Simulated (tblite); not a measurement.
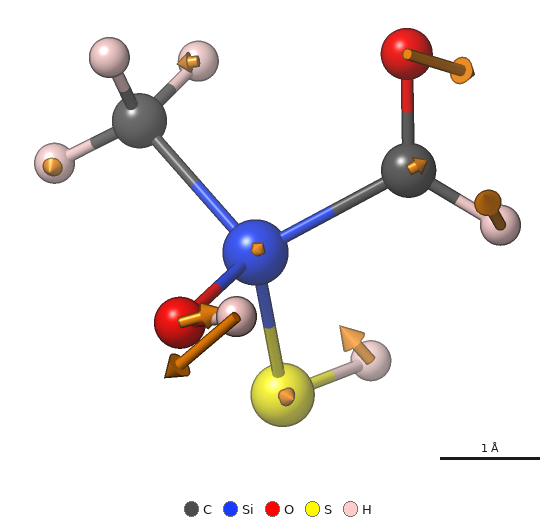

A relaxation of C2H6O2SSi. The starting structure is drawn; orange arrows show the displacements, at their true length. The two geometries are superimposed by the best rigid fit.

A ball-and-stick model, seen from a free direction.

All numbers below come from tblite, GFN2-xTB geometry optimisation, gas phase. 

What did the optimiser do to the structure, and how much energy did it gain?

The energy falls by 70.1 kJ/mol in 144 geometry steps. The atom that moves furthest after the best rigid fit is an O atom (1.19 Å). Largest moves by element: O 1.19 Å, H 1.12 Å, C 0.23 Å, S 0.20 Å, Si 0.15 Å. Near-neighbour distances that change, for instance: C–Si 1.823 → 1.918 Å, O–Si 1.712 → 1.621 Å, H–S 1.384 → 1.322 Å, S–Si 2.114 → 2.169 Å. Bond angles that change, for instance: Si–S–H 115.2° → 96.4°, Si–O–H 110.3° → 123.1°, O–Si–C 112.9° → 102.9°. Among other motions, groups turn about O–Si by about 160°, C–Si by about 60°.

Run time: the GFN2-xTB geometry optimisation behind this (12 atoms in its input) took 1.4 s of wall time on one thread of Arm Neoverse N1, with a peak memory of 0.18 GiB. The host was shared with other jobs.
